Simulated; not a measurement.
## Run report: SnNH3Cl3, nudged elastic band

- system: SnNH3Cl3, multiplicity 2
- method: UKS PBE0/def2-SVP

One setting was made poor on purpose. It belongs to a series of runs on one base structure; here: band between the two ends. Figures and captions count atoms from 1; the log counts them from 0 in places.

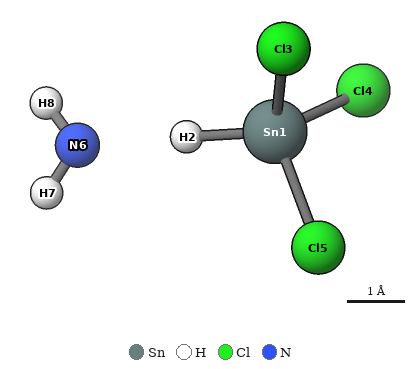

Figure 1. The structure as given in the input (ball-and-stick view, seen at a tilt; atoms are numbered from 1 in the order of the input). Sticks mark near contacts. Bond lengths as drawn: Cl–Sn 2.34 Å, H–N 1.03 Å and H–Sn 1.71 Å.

## Summary

```json
{"quantity": "outcome", "value": "converged"}
{"quantity": "barrier, forward", "value": "0.009 eV"}
{"quantity": "barrier, backward", "value": "2.535 eV"}
{"quantity": "hardware", "value": "4 threads of Intel Xeon @ 2.50GHz (Skylake/Cascade Lake), 12 GiB of memory available, shared host"}
{"quantity": "wall time", "value": "13 min (CPU time 48 min)"}
{"quantity": "peak memory", "value": "0.48 GiB"}
```

## Remarks

A deliberately poor setting: spring. The order of the saddle point was not checked.

## Input
```yaml
crystal:
  periodic: [false, false, false]
  atoms:
    - { symbol: Sn, position_ang: [0.030652, -0.017175, -0.156876] }
    - { symbol: H, position_ang: [0.078696, -0.044637, 1.551507] }
    - { symbol: Cl, position_ang: [2.156866, 0.004039, -1.132142] }
    - { symbol: Cl, position_ang: [-1.081151, 1.868228, -0.983759] }
    - { symbol: Cl, position_ang: [-1.075871, -1.871997, -1.056381] }
    - { symbol: "N", position_ang: [0.001715, -0.00186, 3.731852] }
    - { symbol: H, position_ang: [-0.502735, -0.641655, 4.365235] }
    - { symbol: H, position_ang: [0.394228, 0.705059, 4.373063] }
magnetization:
  spin_polarized: true
  initial_magnetization: 1
basis:
  gaussian: { orbitals: def2-SVP }
hamiltonian:
  xc: pbe0
neb:
  order_check: false
  images: 7
  f_tol: 0.03
  max_iterations: 42
  spring: 50.0
  final_atoms:
    - { symbol: Sn, position_ang: [-0.41495064, -0.5425488, 0.35245446] }
    - { symbol: H, position_ang: [1.17259786, 0.14862857, 2.70965264] }
    - { symbol: Cl, position_ang: [1.94079882, -0.31465114, 0.0115436] }
    - { symbol: Cl, position_ang: [-1.2505605, 1.69557712, 0.25257452] }
    - { symbol: Cl, position_ang: [-1.22277299, -1.58072947, -1.67691163] }
    - { symbol: "N", position_ang: [0.15383868, 0.07906832, 2.7169886] }
    - { symbol: H, position_ang: [-0.13891735, -0.50136363, 3.50185103] }
    - { symbol: H, position_ang: [-0.23763388, 1.01602102, 2.82434578] }
  initial_path:
    images:
      - { positions_ang: [[0.030652, -0.017175, -0.156876], [0.078696, -0.044637, 1.551507], [2.156866, 0.004039, -1.132142], [-1.081151, 1.868228, -0.983759], [-1.075871, -1.871997, -1.056381], [0.001715, -0.00186, 3.731852], [-0.502735, -0.641655, 4.365235], [0.394228, 0.705059, 4.373063]] }
      - { positions_ang: [[0.02302796, -0.01289513, -0.11765704], [0.05900295, -0.03347086, 1.66113021], [2.18586184, 0.00296841, -1.04966529], [-1.09454251, 1.89281802, -0.93849789], [-1.09064929, -1.89565073, -0.99292335], [0.00122756, -0.00137392, 3.63638896], [-0.5011385, -0.67433122, 4.24391981], [0.41960998, 0.72193744, 4.2498036]] }
      - { positions_ang: [[0.01540392, -0.00861526, -0.07843807], [0.03930991, -0.02230473, 1.77075342], [2.21485769, 0.00189783, -0.96718859], [-1.10793402, 1.91740803, -0.89323678], [-1.10542758, -1.91930446, -0.92946571], [0.00074013, -0.00088784, 3.54092591], [-0.499542, -0.70700744, 4.12260461], [0.44499196, 0.73881587, 4.12654421]] }
      - { positions_ang: [[0.00777987, -0.00433539, -0.03921911], [0.01961686, -0.01113859, 1.88037663], [2.24385353, 0.00082724, -0.88471188], [-1.12132553, 1.94199805, -0.84797567], [-1.12020587, -1.94295819, -0.86600806], [0.00025269, -0.00040177, 3.44546287], [-0.4979455, -0.73968366, 4.00128942], [0.47037394, 0.75569431, 4.00328481]] }
      - { positions_ang: [[0.00015583, -5.552e-05, -1.5e-07], [-7.618e-05, 2.755e-05, 1.98999984], [2.27284937, -0.00024335, -0.80223517], [-1.13471703, 1.96658806, -0.80271456], [-1.13498415, -1.96661193, -0.80255042], [-0.00023475, 8.431e-05, 3.34999982], [-0.496349, -0.77235988, 3.87997423], [0.49575592, 0.77257275, 3.88002541]] }
      - { positions_ang: [[-0.10362079, -0.13567884, 0.0881135], [0.29309233, 0.0371778, 2.16991304], [2.18983674, -0.07884529, -0.59879048], [-1.1636779, 1.89883533, -0.53889229], [-1.15693136, -1.87014131, -1.02114072], [0.03828361, 0.01983031, 3.19174702], [-0.40699109, -0.70461082, 3.78544343], [0.31240847, 0.83343482, 3.61610551]] }
      - { positions_ang: [[-0.20739741, -0.27130216, 0.17622715], [0.58626084, 0.07432806, 2.34982624], [2.1068241, -0.15744724, -0.39534578], [-1.19263877, 1.83108259, -0.27507002], [-1.17887857, -1.7736707, -1.23973102], [0.07680197, 0.03957632, 3.03349421], [-0.31763318, -0.63686175, 3.69091263], [0.12906102, 0.89429688, 3.3521856]] }
      - { positions_ang: [[-0.31117402, -0.40692548, 0.2643408], [0.87942935, 0.11147831, 2.52973944], [2.02381146, -0.23604919, -0.19190109], [-1.22159963, 1.76332985, -0.01124775], [-1.20082578, -1.67720008, -1.45832133], [0.11532032, 0.05932232, 2.87524141], [-0.22827526, -0.56911269, 3.59638183], [-0.05428643, 0.95515895, 3.08826569]] }
      - { positions_ang: [[-0.41495064, -0.5425488, 0.35245446], [1.17259786, 0.14862857, 2.70965264], [1.94079882, -0.31465114, 0.0115436], [-1.2505605, 1.69557712, 0.25257452], [-1.22277299, -1.58072947, -1.67691163], [0.15383868, 0.07906832, 2.7169886], [-0.13891735, -0.50136363, 3.50185103], [-0.23763388, 1.01602102, 2.82434578]] }
```

Launch command:
```bash
dft run input.yaml --threads 4 --pin off --max-ram 5120MiB --backend cpu --events-out ev --progress --plain --runs-dir out
```

## The program's output
```
Engine: dft, x86_64-unknown-linux-gnu
Functional definition: PBE0
  parameter a = 0.25
  parameter kappa = 0.804
  parameter beta = 0.06672455060314922
  exchange = (1 - a)*pbe_x(kappa = kappa, mu = beta*pi^2/3) + a*exact_x
  correlation = pbe_c(beta = beta)
1197 factors; integrals over basis functions are off by at most 3.5e-4 eV
mean field evaluation 1: about -44897.6908 eV, gradient 4.4e1 eV
mean field evaluation 2: about -44669.6154 eV, gradient 9.9e1 eV
mean field evaluation 4: about -44911.4071 eV, gradient 1.4e1 eV
mean field evaluation 8: about -44912.6181 eV, gradient 3.5e-1 eV
mean field evaluation 16: about -44912.6638 eV, gradient 7.4e-4 eV
mean field -44912.66381034 eV, -1650.5099521330 hartree, gradient 5.9e-5 eV, S^2 0.753730; 0 other end points of the search recorded, 0 dependent functions left out
the calculation of the forces begins
reference -44912.66384259 eV, -1650.5099533184 hartree; 42, 41 occupied and 67, 68 virtual orbitals, 1197 factors
1200 factors; integrals over basis functions are off by at most 1.5e-3 eV
mean field evaluation 32: about -44915.1889 eV, gradient 1.9e-2 eV
mean field -44915.18890316 eV, -1650.6027475828 hartree, gradient 3.5e-5 eV, S^2 0.753846; 0 other end points of the search recorded, 0 dependent functions left out
[... from here on the field's lines of each further geometry are left out, up to the last ...]
NEB iter   1: max|band force component| = 1.275e1 eV/Å  barrier→ = 0.3491 eV  barrier← = 2.8742 eV  Δτ_max = 0.2000 Å  (541 SCF iters)
NEB iter   2: max|band force component| = 1.388e1 eV/Å  barrier→ = 0.6078 eV  barrier← = 3.1329 eV  Δτ_max = 0.1879 Å  (287 SCF iters)
NEB iter   3: max|band force component| = 6.873e0 eV/Å  barrier→ = 0.2069 eV  barrier← = 2.7320 eV  Δτ_max = 0.2000 Å  (266 SCF iters)
NEB iter   4: max|band force component| = 6.798e0 eV/Å  barrier→ = 0.0487 eV  barrier← = 2.5738 eV  Δτ_max = 0.1998 Å  (254 SCF iters)
NEB iter   5: max|band force component| = 2.426e0 eV/Å  barrier→ = 0.0175 eV  barrier← = 2.5426 eV  Δτ_max = 0.2000 Å  (248 SCF iters)
NEB iter   6: max|band force component| = 7.807e0 eV/Å  barrier→ = 0.0135 eV  barrier← = 2.5385 eV  Δτ_max = 0.1035 Å  (243 SCF iters)
NEB iter   7: max|band force component| = 2.541e0 eV/Å  barrier→ = 0.0123 eV  barrier← = 2.5374 eV  Δτ_max = 0.1680 Å  (234 SCF iters)
NEB iter   8: max|band force component| = 1.056e0 eV/Å  barrier→ = 0.0033 eV  barrier← = 2.5284 eV  Δτ_max = 0.1978 Å  (235 SCF iters)
NEB iter   9: max|band force component| = 6.311e-1 eV/Å  barrier→ = 0.0011 eV  barrier← = 2.5262 eV  Δτ_max = 0.1911 Å  (222 SCF iters)
NEB iter  10: max|band force component| = 6.232e-1 eV/Å  barrier→ = 0.0078 eV  barrier← = 2.5329 eV  Δτ_max = 0.1934 Å  (238 SCF iters)
NEB iter  11: max|band force component| = 3.909e-1 eV/Å  barrier→ = 0.0070 eV  barrier← = 2.5321 eV  CI = image 1  Δτ_max = 0.2000 Å  (224 SCF iters)
NEB iter  12: max|band force component| = 4.999e0 eV/Å  barrier→ = 0.0119 eV  barrier← = 2.5370 eV  CI = image 1  Δτ_max = 0.0987 Å  (232 SCF iters)
NEB iter  13: max|band force component| = 7.043e-1 eV/Å  barrier→ = 0.0116 eV  barrier← = 2.5367 eV  CI = image 1  Δτ_max = 0.1032 Å  (237 SCF iters)
NEB iter  14: max|band force component| = 2.344e-1 eV/Å  barrier→ = 0.0103 eV  barrier← = 2.5354 eV  CI = image 1  Δτ_max = 0.2000 Å  (238 SCF iters)
NEB iter  15: max|band force component| = 1.520e0 eV/Å  barrier→ = 0.0097 eV  barrier← = 2.5348 eV  CI = image 1  Δτ_max = 0.1039 Å  (238 SCF iters)
NEB iter  16: max|band force component| = 7.241e-1 eV/Å  barrier→ = 0.0096 eV  barrier← = 2.5347 eV  CI = image 1  Δτ_max = 0.1198 Å  (235 SCF iters)
NEB iter  17: max|band force component| = 2.021e-1 eV/Å  barrier→ = 0.0096 eV  barrier← = 2.5347 eV  CI = image 1  Δτ_max = 0.0956 Å  (224 SCF iters)
NEB iter  18: max|band force component| = 2.134e-1 eV/Å  barrier→ = 0.0095 eV  barrier← = 2.5346 eV  CI = image 1  Δτ_max = 0.0484 Å  (215 SCF iters)
NEB iter  19: max|band force component| = 1.355e-1 eV/Å  barrier→ = 0.0095 eV  barrier← = 2.5346 eV  CI = image 1  Δτ_max = 0.0483 Å  (221 SCF iters)
NEB iter  20: max|band force component| = 1.842e-1 eV/Å  barrier→ = 0.0095 eV  barrier← = 2.5346 eV  CI = image 1  Δτ_max = 0.0240 Å  (222 SCF iters)
NEB iter  21: max|band force component| = 1.182e-1 eV/Å  barrier→ = 0.0095 eV  barrier← = 2.5346 eV  CI = image 1  Δτ_max = 0.0240 Å  (199 SCF iters)
NEB iter  22: max|band force component| = 1.284e-1 eV/Å  barrier→ = 0.0095 eV  barrier← = 2.5346 eV  CI = image 1  Δτ_max = 0.0121 Å  (218 SCF iters)
NEB iter  23: max|band force component| = 5.371e-2 eV/Å  barrier→ = 0.0095 eV  barrier← = 2.5346 eV  CI = image 1  Δτ_max = 0.0241 Å  (203 SCF iters)
NEB iter  24: max|band force component| = 9.209e-2 eV/Å  barrier→ = 0.0095 eV  barrier← = 2.5346 eV  CI = image 1  Δτ_max = 0.0121 Å  (213 SCF iters)
the calculation of the forces begins
reference -44915.14105278 eV, -1650.6009891136 hartree; 42, 41 occupied and 67, 68 virtual orbitals, 1199 factors
1197 factors; integrals over basis functions are off by at most 4.4e-4 eV
mean field evaluation 1536: about -44912.6543 eV, gradient 1.2e-3 eV
mean field -44912.65432732 eV, -1650.5096036386 hartree, gradient 2.1e-5 eV, S^2 0.753561; 1 other end points of the search recorded, 0 dependent functions left out
the calculation of the forces begins
reference -44912.65435858 eV, -1650.5096047873 hartree; 42, 41 occupied and 67, 68 virtual orbitals, 1197 factors
NEB iter  25: max|band force component| = 1.867e-2 eV/Å  barrier→ = 0.0095 eV  barrier← = 2.5346 eV  CI = image 1  Δτ_max = 0.0000 Å  (427 SCF iters)
```

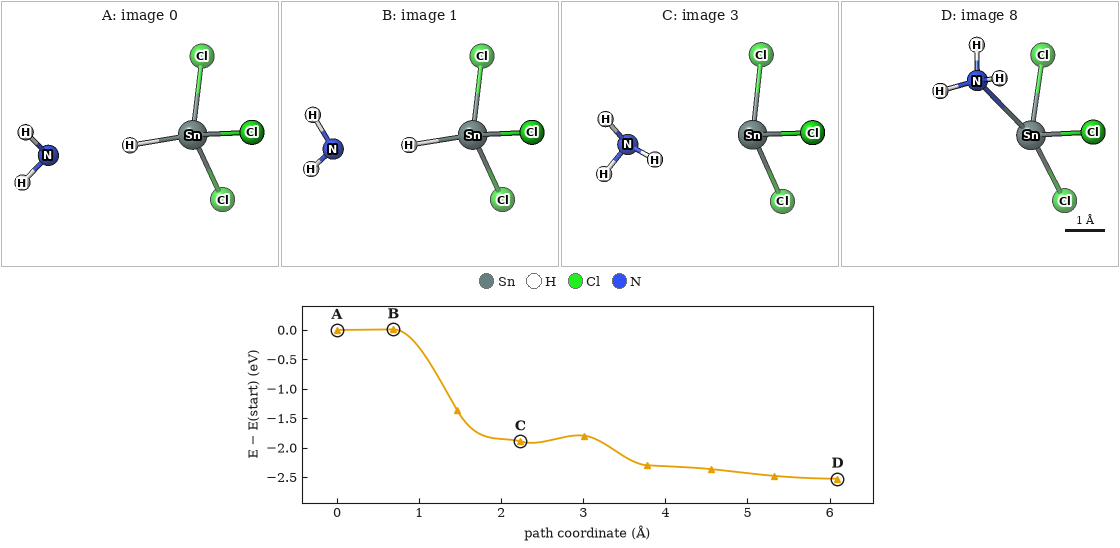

Figure 2. Images of the last band (counted from 0; ball-and-stick, seen at a tilt) above the energy along the path; the line is a cubic interpolation that uses the forces. The highest image is number 1, 0.009 eV above the start and 2.535 eV above the end (the climbing image); the end lies 2.525 eV below the start. A further maximum stands at image 4, −1.795 eV from the start, so the path isn't one elementary step. The path is 6.10 Å long. The band converged in 25 iterations.

```
Total energy: -44912.65435858 eV, -1650.5096047873 hartree
Atom 0 at     0.095740    -0.052188    -0.041023 Å, force     0.000541     0.000348     0.005404 eV/Å
Atom 1 at     0.274990    -0.151597     1.671693 Å, force     0.000128     0.000370    -0.002943 eV/Å
Atom 2 at     2.130464    -0.002101    -1.192796 Å, force     0.000510    -0.000511    -0.000781 eV/Å
Atom 3 at    -1.062800     1.881566    -0.678896 Å, force    -0.000672     0.001593    -0.001208 eV/Å
Atom 4 at    -1.114840    -1.850233    -0.924608 Å, force    -0.000476    -0.001287    -0.000849 eV/Å
Atom 5 at     0.153809    -0.081472     3.645386 Å, force     0.000455    -0.000330     0.000069 eV/Å
Atom 6 at    -0.616788    -0.587640     4.109629 Å, force    -0.000023    -0.000586     0.000248 eV/Å
Atom 7 at     0.141824     0.843666     4.103113 Å, force    -0.000463     0.000403     0.000060 eV/Å
Dipole moment:    -0.138805     0.072902     1.132440 e Å
this run last wrote the band of iteration 25 to [file]
```

## The last band as extended XYZ (Å, eV, eV/Å)
```
8
Properties=species:S:1:pos:R:3:forces:R:3 image=0 energy=-44912.66381
Sn    0.0307   -0.0172   -0.1569    0.0025  -0.0012   0.0024
H     0.0787   -0.0446    1.5515   -0.0028   0.0020   0.0006
Cl    2.1569    0.0040   -1.1321    0.0002   0.0005   0.0020
Cl   -1.0812    1.8682   -0.9838   -0.0012   0.0012  -0.0039
Cl   -1.0759   -1.8720   -1.0564   -0.0015  -0.0006  -0.0008
N     0.0017   -0.0019    3.7319    0.0008  -0.0008   0.0008
H    -0.5027   -0.6417    4.3652    0.0009  -0.0010  -0.0007
H     0.3942    0.7051    4.3731    0.0012  -0.0001  -0.0004
8
Properties=species:S:1:pos:R:3:forces:R:3 image=1 energy=-44912.65433
Sn    0.0957   -0.0522   -0.0410    0.0005   0.0003   0.0054
H     0.2750   -0.1516    1.6717    0.0001   0.0004  -0.0029
Cl    2.1305   -0.0021   -1.1928    0.0005  -0.0005  -0.0008
Cl   -1.0628    1.8816   -0.6789   -0.0007   0.0016  -0.0012
Cl   -1.1148   -1.8502   -0.9246   -0.0005  -0.0013  -0.0008
N     0.1538   -0.0815    3.6454    0.0005  -0.0003   0.0001
H    -0.6168   -0.5876    4.1096    0.0000  -0.0006   0.0002
H     0.1418    0.8437    4.1031   -0.0005   0.0004   0.0001
8
Properties=species:S:1:pos:R:3:forces:R:3 image=2 energy=-44914.01976
Sn    0.1043   -0.0498   -0.0708   -0.0373   0.0244  -0.1272
H     0.1803   -0.1049    2.3453   -0.3903   0.2022   2.8879
Cl    2.1842   -0.0099   -1.1736    0.0988   0.0011  -0.0287
Cl   -1.0504    1.9035   -0.6994   -0.0634   0.1049  -0.0202
Cl   -1.1056   -1.8743   -0.9383   -0.0626  -0.0916  -0.0216
N     0.1623   -0.0963    3.4434    0.1579  -0.0812  -0.8819
H    -0.6156   -0.5963    3.8927    0.1554  -0.0677  -0.9046
H     0.1429    0.8280    3.8932    0.1416  -0.0921  -0.9037
8
Properties=species:S:1:pos:R:3:forces:R:3 image=3 energy=-44914.55637
Sn    0.0427   -0.0134   -0.0470   -0.0584   0.0336   0.0443
H     0.5952   -0.3351    2.7125    0.3777  -0.2043   0.3316
Cl    2.1624   -0.0191   -1.1369   -0.0215   0.0118   0.0430
Cl   -1.0697    1.9512   -0.7398   -0.0367   0.0414  -0.0244
Cl   -1.1471   -1.8683   -0.9256   -0.0305   0.0027   0.0214
N    -0.1810    0.0867    3.2070   -0.2395   0.1250  -0.1725
H    -0.5908   -0.6226    3.8133   -0.0022  -0.0210  -0.1205
H     0.1907    0.8205    3.8090    0.0111   0.0107  -0.1228
8
Properties=species:S:1:pos:R:3:forces:R:3 image=4 energy=-44914.45833
Sn    0.0095    0.0016    0.0445   -0.0099   0.0072   0.0225
H     0.7849   -0.4292    2.7970    0.0811  -0.0235   0.0513
Cl    2.1117    0.0102   -1.0576   -0.0057   0.0047   0.0430
Cl   -1.1240    1.9574   -0.6641   -0.0148   0.0078   0.0332
Cl   -1.1842   -1.8485   -0.8361   -0.0178   0.0048   0.0366
N     0.1292   -0.0727    3.4816    0.0749  -0.0636   0.0620
H    -0.7615   -0.5544    3.4659   -0.0604   0.0231  -0.1188
H     0.0367    0.9355    3.4613   -0.0474   0.0395  -0.1298
8
Properties=species:S:1:pos:R:3:forces:R:3 image=5 energy=-44914.96087
Sn   -0.0180    0.0006    0.1542    0.0060  -0.0038   0.0300
H     0.9412   -0.4688    3.1483    0.0240  -0.0109   0.0734
Cl    2.1238    0.0758   -0.9411    0.0095   0.0027   0.0090
Cl   -1.2115    1.9708   -0.5041   -0.0084   0.0086   0.0325
Cl   -1.2306   -1.8734   -0.7313   -0.0152  -0.0054   0.0196
N     0.0537   -0.0295    2.9088   -0.0160   0.0126  -0.1075
H    -0.6954   -0.5774    3.3326    0.0057  -0.0015  -0.0277
H     0.0391    0.9018    3.3251   -0.0057  -0.0023  -0.0294
8
Properties=species:S:1:pos:R:3:forces:R:3 image=6 energy=-44915.02560
Sn   -0.2172   -0.2057    0.2122   -0.0318  -0.0349   0.0177
H     1.0595   -0.3241    3.0909    0.0165   0.0272  -0.0109
Cl    2.0430    0.0783   -0.5243   -0.0057  -0.0102   0.0643
Cl   -1.2599    1.8969   -0.2643    0.0096  -0.0169   0.0578
Cl   -1.2562   -1.9246   -1.1380   -0.0134  -0.0076  -0.0777
N     0.1365    0.0247    2.8311    0.0076   0.0047  -0.0128
H    -0.5601   -0.5333    3.3258    0.0151   0.0162  -0.0030
H     0.0567    0.9878    3.1590    0.0022   0.0216  -0.0355
8
Properties=species:S:1:pos:R:3:forces:R:3 image=7 energy=-44915.14102
Sn   -0.3374   -0.4112    0.2945   -0.0201  -0.0368   0.0103
H     1.1371   -0.1671    2.9454    0.0125   0.0302  -0.0220
Cl    1.9697   -0.0505   -0.2038   -0.0117  -0.0265   0.0572
Cl   -1.2887    1.7668    0.0600    0.0008  -0.0223   0.0533
Cl   -1.2315   -1.7905   -1.4862    0.0044   0.0245  -0.0554
N     0.1606    0.0595    2.7543    0.0035   0.0005  -0.0177
H    -0.4276   -0.4632    3.4030    0.0165   0.0165   0.0118
H     0.0202    1.0561    2.9253   -0.0059   0.0140  -0.0374
8
Properties=species:S:1:pos:R:3:forces:R:3 image=8 energy=-44915.18890
Sn   -0.4150   -0.5425    0.3525    0.0015   0.0027  -0.0066
H     1.1726    0.1486    2.7097    0.0028   0.0003   0.0012
Cl    1.9408   -0.3147    0.0115   -0.0028  -0.0020   0.0005
Cl   -1.2506    1.6956    0.2526   -0.0013  -0.0035   0.0003
Cl   -1.2228   -1.5807   -1.6769    0.0024   0.0030   0.0057
N     0.1538    0.0791    2.7170   -0.0023  -0.0038  -0.0046
H    -0.1389   -0.5014    3.5019   -0.0004   0.0001   0.0022
H    -0.2376    1.0160    2.8243    0.0002   0.0032   0.0014
```
